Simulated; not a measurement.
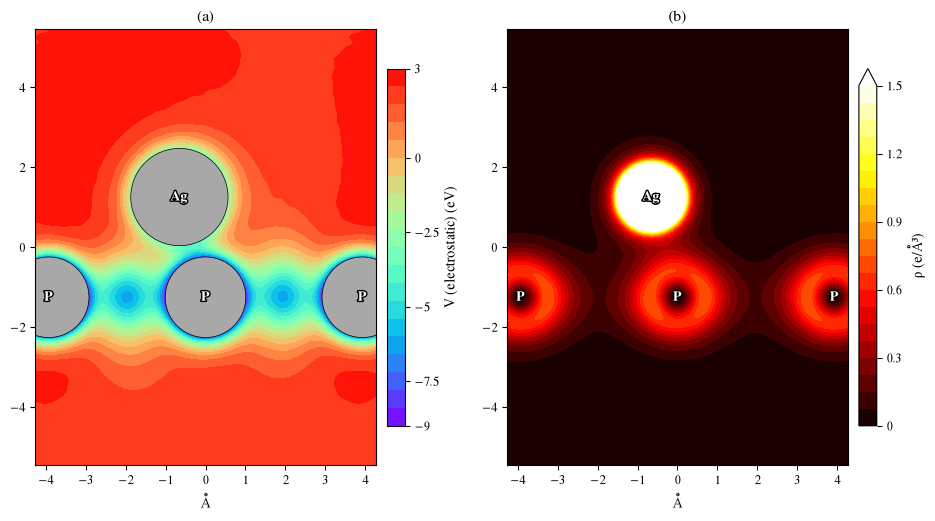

Al4AgP4 (slab). (a) electrostatic potential (local pseudopotential plus Hartree) felt by an electron; (b) valence electron density on the (010) plane of the calculation cell, a cut from vacuum to vacuum. Grey discs cover the atomic cores in the potential map.

A point of a scan over the structure, not its minimum; not relaxed (largest force 0.7 eV/Å); PAW files of the earlier set (soft_1); spin-polarised.

Theory: DFT PBE+D3(BJ), scalar-relativistic, plane waves, PAW.

```
CELL_PARAMETERS angstrom
7.85261 0.00000 0.00000
-3.92631 6.80056 0.00000
0.00000 0.00000 17.30875
ATOMIC_POSITIONS crystal
Al 0.16667 0.33333 0.23160
Al 0.16667 0.83333 0.23160
Al 0.66667 0.33333 0.23160
Al 0.66667 0.83333 0.23160
P 0.33333 0.16667 0.23110
P 0.33333 0.66667 0.23110
P 0.83333 0.16667 0.23110
P 0.83333 0.66667 0.23110
Ag 0.25000 0.66667 0.37604
```

What do the fields say about this system?

- Atoms in the plane: P and Ag.
- Ag–P (2.59 Å): ρ is about 0.37 e/Å³ halfway.
- The density dies away to nearly zero in the vacuum.
- Outside the cores the potential energy rises away from the atoms and is highest in the vacuum; its zero is arbitrary.

The PBE+D3(BJ) single point behind this (9 atoms in its input) took 4.7 min (wall time) on one thread of Arm Neoverse V1, with a peak memory of 1.5 GiB. Launch command: `dft run input.yaml --threads 1 --pin off --max-ram 3072MiB --backend cpu --events-out ev --progress --plain --runs-dir out`. The host was shared, so the time is rough. The program was a development build.
